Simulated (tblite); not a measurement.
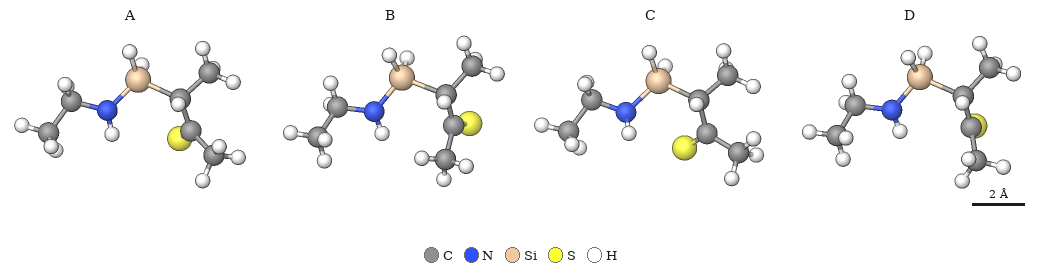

4 geometries from one relaxation of C₆H₁₅NSSi, in shuffled order. A ball-and-stick model, seen face on.

Level of theory: GFN2-xTB geometry optimisation, gas phase in tblite 0.8.0. 

### Order the frames from highest to lowest energy.

C, A, D, B. They are steps 0, 79, 125, 218, at +2.080 eV, +0.210 eV, +0.116 eV relative to the last. The largest move after the best rigid fit is that of an H atom, 2.91 Å. Largest moves by element: H 2.91 Å, S 2.15 Å, C 1.32 Å, N 0.32 Å, Si 0.19 Å. Near-neighbour distances that change, for instance: S–Si 2.945 → 3.644 Å, C–S 1.423 → 1.635 Å, C–Si 1.875 → 1.933 Å, N–Si 1.765 → 1.711 Å. Bond angles that change, for instance: N–C–H 114.6° → 107.4°, C–N–Si 116.1° → 122.3°, C–C–C 108.1° → 114.0°. Among other motions, groups turn about C–C by about 80°, C–C by about 40°. Over 218 geometry steps the energy falls by 2.080 eV. The run took 2.2 s on 1 thread of Intel(R) Xeon(R) 6975P-C, with other jobs on the host.
